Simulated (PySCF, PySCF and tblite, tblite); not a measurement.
# C3H7Br: conformers and averaged spectra

Which conformers does C3H7Br (`CCCBr`) populate, and what do their averaged NMR parameters look like?

Computed with tblite 0.8.0 (tight binding) and PySCF 2.14.0 (DFT, with response routines of our own); each step states its level. Atoms count from 0 throughout.

## 1. The molecule as given

11 atoms, charge 0, multiplicity 1; geometry from: MMFF94s geometry.

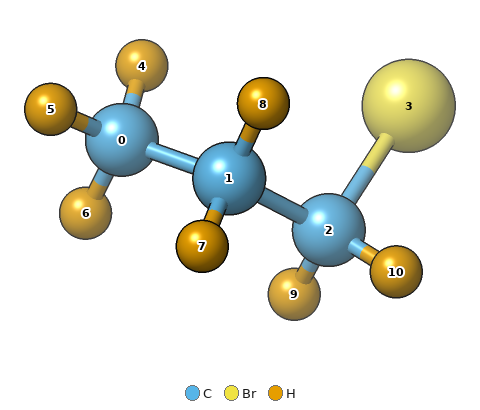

The starting geometry (carbon blue, bromine yellow, hydrogen amber), atoms numbered.

## 2. GFN2-xTB relaxation, conformer 1

Job settings and geometry (Å):

```
{"job": {"xc": "GFN2-xTB", "basis": "xTB", "kind": "relax"}, "charge": 0, "multiplicity": 1}
C     -1.228700     0.351500    -0.192900
C     -0.112700    -0.425300     0.452800
C      1.247000    -0.221000    -0.207800
Br     1.961300     1.550200     0.188200
H     -1.089500     1.432300    -0.091200
H     -2.195900     0.107000     0.283400
H     -1.319500     0.111600    -1.259300
H     -0.352500    -1.491000     0.407600
H     -0.050700    -0.178000     1.528600
H      1.173600    -0.299700    -1.295400
H      1.972900    -0.934900     0.160000
```

On the command line:

```bash
OMP_NUM_THREADS=1 python ens_run.py task.json out
```

One launch serves the whole session.

The log of the run:

```text
step      E/eV     max force
  0    -383.01785    0.931
  1    -383.03431    0.184
  2    -383.03620    0.140
  3    -383.03851    0.079
  4    -383.03906    0.068
  5    -383.03978    0.063
  6    -383.04014    0.067
  7    -383.04068    0.068
  8    -383.04127    0.067
  9    -383.04200    0.082
 10    -383.04263    0.064
 11    -383.04315    0.076
 12    -383.04362    0.073
 13    -383.04412    0.069
 14    -383.04456    0.065
 15    -383.04489    0.048
 16    -383.04513    0.046
 17    -383.04537    0.055
 18    -383.04562    0.059
 19    -383.04580    0.032
 20    -383.04580    0.032
 21    -383.04587    0.025
 22    -383.04601    0.030
 23    -383.04607    0.036
 24    -383.04620    0.030
 25    -383.04629    0.026
 26    -383.04640    0.025
 27    -383.04650    0.038
 28    -383.04661    0.038
 29    -383.04671    0.027
 30    -383.04680    0.024
 31    -383.04687    0.021
 32    -383.04692    0.024
 33    -383.04696    0.014
 34    -383.04699    0.015
 35    -383.04702    0.013
 36    -383.04703    0.013
 37    -383.04705    0.013
 38    -383.04708    0.014
 39    -383.04712    0.017
 40    -383.04716    0.017
 41    -383.04720    0.019
 42    -383.04722    0.016
 43    -383.04724    0.011
 44    -383.04726    0.009
 45    -383.04727    0.008
 46    -383.04728    0.008
 47    -383.04728    0.007
 48    -383.04729    0.007
 49    -383.04729    0.005
 50    -383.04730    0.004
 51    -383.04730    0.002
```

Relaxing gained 0.029 eV and moved the atoms by 0.06 Å on average (rms).

GFN2-xTB relaxation, conformer 2:

Job settings and geometry (Å):

```
{"job": {"xc": "GFN2-xTB", "basis": "xTB", "kind": "relax"}, "charge": 0, "multiplicity": 1}
C     -1.253000     0.364300    -0.312100
C     -0.073800    -0.554200    -0.144500
C      1.150200     0.193500     0.388100
Br     2.640500    -1.018000     0.586500
H     -2.125300    -0.194500    -0.678400
H     -1.041900     1.163400    -1.029900
H     -1.543000     0.832200     0.636600
H      0.169200    -1.027600    -1.092100
H     -0.334800    -1.367800     0.559100
H      0.953100     0.637400     1.372500
H      1.464300     0.973900    -0.311900
```

The log of the run:

```text
step      E/eV     max force
  0    -383.02454    0.890
  1    -383.04229    0.227
  2    -383.04409    0.127
  3    -383.04530    0.072
  4    -383.04558    0.068
  5    -383.04590    0.041
  6    -383.04607    0.041
  7    -383.04620    0.028
  8    -383.04620    0.028
  9    -383.04625    0.025
 10    -383.04638    0.023
 11    -383.04642    0.024
 12    -383.04650    0.022
 13    -383.04658    0.030
 14    -383.04668    0.035
 15    -383.04677    0.026
 16    -383.04683    0.017
 17    -383.04686    0.015
 18    -383.04688    0.013
 19    -383.04690    0.013
 20    -383.04692    0.012
 21    -383.04693    0.011
 22    -383.04694    0.010
 23    -383.04695    0.011
 24    -383.04696    0.007
 25    -383.04696    0.003
```

The energy fell by 0.022 eV, and the atoms moved 0.02 Å (root mean square).

## 3. DFT optimisation, start 1: PBE0-D3(BJ)/def2-SVP

Job settings and geometry (Å):

```
{"job": {"kind": "geom", "xc": "PBE0", "basis": "def2-SVP", "d3": "d3bj", "grid": 1, "maxiter": 40}, "charge": 0, "multiplicity": 1}
C     -1.226488     0.367571    -0.184934
C     -0.122029    -0.464426     0.453221
C      1.229465    -0.226335    -0.194494
Br     1.873569     1.594409     0.122747
H     -1.008177     1.429201    -0.089789
H     -2.177731     0.170078     0.302439
H     -1.324524     0.128302    -1.242230
H     -0.354172    -1.528371     0.348661
H     -0.060253    -0.239342     1.520514
H      1.181875    -0.342637    -1.276768
H      1.993890    -0.885779     0.214670
```

The log of the run:

```text
step      E/eV     max force
  0    -73249.19836   0.7908
  1    -73249.22292   0.1553
  2    -73249.22348   0.0114
```

Wall time 8.6 s (1 thread of Intel Xeon 6975P-C, shared host); peak memory 0.44 GiB.

Relaxing gained 0.025 eV and moved the atoms by 0.03 Å on average (rms).

## 4. DFT optimisation, start 2: PBE0-D3(BJ)/def2-SVP

Job settings and geometry (Å):

```
{"job": {"kind": "geom", "xc": "PBE0", "basis": "def2-SVP", "d3": "d3bj", "grid": 1, "maxiter": 40}, "charge": 0, "multiplicity": 1}
C     -1.262577     0.372405    -0.310477
C     -0.075592    -0.568829    -0.140265
C      1.132156     0.188371     0.379280
Br     2.668421    -1.000666     0.601848
H     -2.125086    -0.176653    -0.678952
H     -1.028259     1.162040    -1.021403
H     -1.527885     0.832187     0.639292
H      0.168797    -1.031712    -1.099247
H     -0.334758    -1.366692     0.559657
H      0.941876     0.625598     1.358987
H      1.448332     0.966622    -0.314683
```

The log of the run:

```text
step      E/eV     max force
  0    -73249.18077   0.7066
  1    -73249.20252   0.1481
  2    -73249.20299   0.0067
```

Run time: 8.6 s. Hardware: 1 thread of Intel Xeon 6975P-C, shared host; peak memory 0.44 GiB.

Gain 0.022 eV; displacement 0.02 Å root mean square.

## 5. Shieldings, conformer 1: PBE0/pcSseg-2

Job settings and geometry (Å):

```
{"job": {"xc": "PBE0", "basis": "pcSseg-2", "kind": "nmr", "pop": true}, "charge": 0, "multiplicity": 1}
C     -1.242251     0.371021    -0.176867
C     -0.121776    -0.448776     0.438729
C      1.238852    -0.225434    -0.185705
Br     1.907075     1.588855     0.084021
H     -1.047047     1.448435    -0.067167
H     -2.205533     0.149767     0.306037
H     -1.348612     0.158001    -1.252675
H     -0.342040    -1.526751     0.330489
H     -0.056562    -0.257046     1.522495
H      1.220973    -0.372612    -1.274272
H      2.002345    -0.882788     0.248952
```

The log of the run:

```text
coarse grid: 40176 points
cycle   1  E = -2692.3008173953  dE = -1.134e+00  |g| = 9.650e-01  |ddm| = 2.154e+00
cycle   2  E = -2692.3036901356  dE = -2.873e-03  |g| = 6.429e-01  |ddm| = 4.762e-01
cycle   3  E = -2692.3345253254  dE = -3.084e-02  |g| = 1.390e-01  |ddm| = 2.925e-01
cycle   4  E = -2692.3376579529  dE = -3.133e-03  |g| = 3.442e-02  |ddm| = 1.121e-01
cycle   5  E = -2692.3379589098  dE = -3.010e-04  |g| = 7.300e-03  |ddm| = 3.063e-02
cycle   6  E = -2692.3379720197  dE = -1.311e-05  |g| = 1.528e-03  |ddm| = 5.720e-03
cycle   7  E = -2692.3379724815  dE = -4.619e-07  |g| = 4.956e-04  |ddm| = 1.133e-03
final grid: 84304 points
cycle   8  E = -2692.3380094999  dE = -2.231e-08  |g| = 6.256e-04  |ddm| = 2.381e-03
cycle   9  E = -2692.3380094672  dE =  3.274e-08  |g| = 7.978e-04  |ddm| = 8.457e-04
cycle  10  E = -2692.3380095528  dE = -8.560e-08  |g| = 6.066e-05  |ddm| = 4.594e-04
cycle  11  E = -2692.3380095537  dE = -8.722e-10  |g| = 1.017e-05  |ddm| = 4.524e-05
converged SCF energy = -2692.3380095537

GIAO shielding tensors (ppm)
atom      isotropic    diamagn.    paramagn.     s11        s22        s33       span
  0 C      170.530     241.264     -70.734    156.698    170.061    184.831     28.133
  1 C      153.716     241.220     -87.504    144.242    148.085    168.820     24.578
  2 C      135.916     238.317    -102.401    101.466    145.203    161.080     59.614
  3 Br    2379.080    3123.527    -744.447   1896.961   2231.146   3009.132   1112.171
  4 H       29.548      29.519       0.029     23.979     31.253     33.411      9.432
  5 H       30.199      28.723       1.476     25.715     27.308     37.573     11.858
  6 H       30.649      29.746       0.904     26.692     28.068     37.187     10.495
  7 H       29.390      29.820      -0.429     23.906     27.809     36.456     12.550
  8 H       29.610      29.838      -0.227     25.032     28.714     35.084     10.052
  9 H       28.026      28.901      -0.875     21.615     27.050     35.411     13.796
 10 H       27.564      27.835      -0.271     20.204     27.335     35.152     14.948
```

Run time: 23 s. Hardware: 1 thread of Intel Xeon 6975P-C, shared host; peak memory 1.1 GiB.

This run: HOMO -7.80 eV, LUMO 0.07 eV; dipole 2.18 D.

## 6. Single-point energy, conformer 1: PBE0/def2-TZVP

Changed since step 5:

```diff
@@ -1,2 +1,2 @@
-{"job": {"xc": "PBE0", "basis": "pcSseg-2", "kind": "nmr", "pop": true}, "charge": 0, "multiplicity": 1}
+{"job": {"xc": "PBE0", "basis": "def2-TZVP", "kind": "sp"}, "charge": 0, "multiplicity": 1}
 C     -1.242251     0.371021    -0.176867
```

The log of the run:

```text
coarse grid: 40176 points
cycle   1  E = -2692.2659654320  dE = -9.231e-01  |g| = 3.726e-01  |ddm| = 2.285e+00
cycle   2  E = -2692.2665436253  dE = -5.782e-04  |g| = 3.339e-01  |ddm| = 4.966e-01
cycle   3  E = -2692.2902587535  dE = -2.372e-02  |g| = 5.693e-02  |ddm| = 2.529e-01
cycle   4  E = -2692.2909987305  dE = -7.400e-04  |g| = 8.065e-03  |ddm| = 4.986e-02
cycle   5  E = -2692.2910102518  dE = -1.152e-05  |g| = 4.213e-03  |ddm| = 8.442e-03
cycle   6  E = -2692.2910146618  dE = -4.410e-06  |g| = 9.239e-04  |ddm| = 3.523e-03
final grid: 84304 points
cycle   7  E = -2692.2910509113  dE =  2.010e-07  |g| = 1.347e-03  |ddm| = 2.530e-03
cycle   8  E = -2692.2910503271  dE =  5.843e-07  |g| = 2.040e-03  |ddm| = 2.304e-03
cycle   9  E = -2692.2910513464  dE = -1.019e-06  |g| = 5.754e-05  |ddm| = 1.407e-03
cycle  10  E = -2692.2910513473  dE = -8.413e-10  |g| = 1.006e-05  |ddm| = 5.719e-05
converged SCF energy = -2692.2910513473
```

Run time: 4.8 s. Hardware: 1 thread of Intel Xeon 6975P-C, shared host; peak memory 0.76 GiB.

In short: HOMO -7.79 eV, LUMO 0.20 eV; dipole 2.16 D.

## 7. Shieldings, conformer 2: PBE0/pcSseg-2

Job settings and geometry (Å):

```
{"job": {"xc": "PBE0", "basis": "pcSseg-2", "kind": "nmr", "pop": false}, "charge": 0, "multiplicity": 1}
C     -1.265731     0.370865    -0.311406
C     -0.075456    -0.562305    -0.138682
C      1.140166     0.176176     0.378623
Br     2.674616    -0.998460     0.605313
H     -2.143105    -0.176722    -0.686619
H     -1.045767     1.177777    -1.028614
H     -1.551335     0.842204     0.642615
H      0.175832    -1.042974    -1.098083
H     -0.326560    -1.377324     0.559447
H      0.957908     0.627152     1.363778
H      1.464857     0.966281    -0.312335
```

The log of the run:

```text
coarse grid: 40176 points
cycle   1  E = -2692.3021222802  dE = -1.136e+00  |g| = 9.640e-01  |ddm| = 2.153e+00
cycle   2  E = -2692.3047540476  dE = -2.632e-03  |g| = 6.445e-01  |ddm| = 4.505e-01
cycle   3  E = -2692.3344096313  dE = -2.966e-02  |g| = 1.441e-01  |ddm| = 2.726e-01
cycle   4  E = -2692.3377177422  dE = -3.308e-03  |g| = 3.581e-02  |ddm| = 1.184e-01
cycle   5  E = -2692.3380562402  dE = -3.385e-04  |g| = 8.067e-03  |ddm| = 3.409e-02
cycle   6  E = -2692.3380724425  dE = -1.620e-05  |g| = 1.338e-03  |ddm| = 6.036e-03
cycle   7  E = -2692.3380727869  dE = -3.444e-07  |g| = 4.615e-04  |ddm| = 1.001e-03
final grid: 84304 points
cycle   8  E = -2692.3380882935  dE = -6.132e-08  |g| = 5.629e-04  |ddm| = 2.883e-03
cycle   9  E = -2692.3380882801  dE =  1.341e-08  |g| = 6.735e-04  |ddm| = 7.405e-04
cycle  10  E = -2692.3380883328  dE = -5.270e-08  |g| = 5.062e-05  |ddm| = 3.562e-04
cycle  11  E = -2692.3380883334  dE = -6.085e-10  |g| = 1.177e-05  |ddm| = 4.060e-05
converged SCF energy = -2692.3380883334

GIAO shielding tensors (ppm)
atom      isotropic    diamagn.    paramagn.     s11        s22        s33       span
  0 C      168.624     241.548     -72.924    157.960    161.177    186.735     28.775
  1 C      150.984     241.268     -90.284    130.649    148.514    173.790     43.141
  2 C      138.573     239.509    -100.935    104.018    141.257    170.445     66.427
  3 Br    2316.224    3122.533    -806.309   1834.371   2087.426   3026.875   1192.504
  4 H       29.999      28.525       1.474     25.482     27.275     37.239     11.757
  5 H       30.437      29.894       0.544     26.257     28.597     36.458     10.200
  6 H       30.439      29.899       0.540     26.258     28.601     36.457     10.199
  7 H       29.467      30.010      -0.542     24.084     30.826     33.493      9.408
  8 H       29.467      30.015      -0.548     24.085     30.819     33.496      9.411
  9 H       28.072      29.070      -0.997     21.166     28.402     34.649     13.482
 10 H       28.074      29.067      -0.993     21.168     28.407     34.648     13.480
```

It took 21 s on 1 thread of Intel Xeon 6975P-C, shared host; peak memory 1.1 GiB.

This run: HOMO -7.83 eV, LUMO -0.04 eV; dipole 2.25 D.

(Part 1 of 2 ends here.)
